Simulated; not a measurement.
System: Am²⁶⁺ (Z = 95, 69 electrons), configuration [Xe] 4f14 5d1 (5d3/2: 1). The calculation used the in-house radial solver at this level: Dirac Kohn-Sham, BLYP, spin-unpolarised, spherical densities, finite nucleus.

```
Z 95
configuration [Xe] 4f14 5d1
relativity Dirac
functional b88,lyp
spin unpolarised
j_filling energy
nucleus finite rms 5.9048 fm
c 137.035999084
```

Wanted: the electron density ρ(r) on a logarithmic scale.

The density falls from 3.3×10⁶ electrons/bohr³ at the inner end (r = 0.00053 bohr) to 0.001 at r = 1.53 bohr, a common measure of the size of an atom or ion. The steps in the slope mark the shells; the radial density has its minima at 0.017, 0.071 and 0.20 bohr.

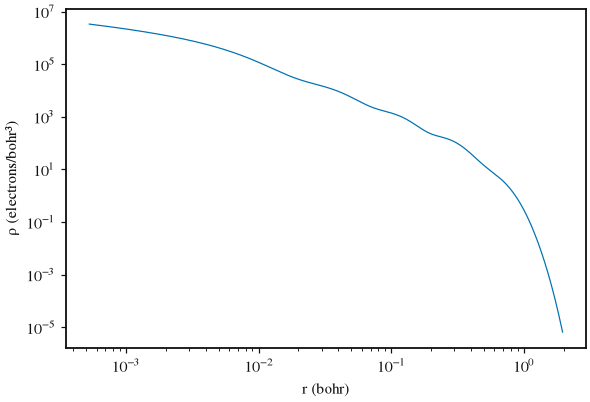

Time and hardware: the run behind this took 0.16 s on one thread (processor not recorded).
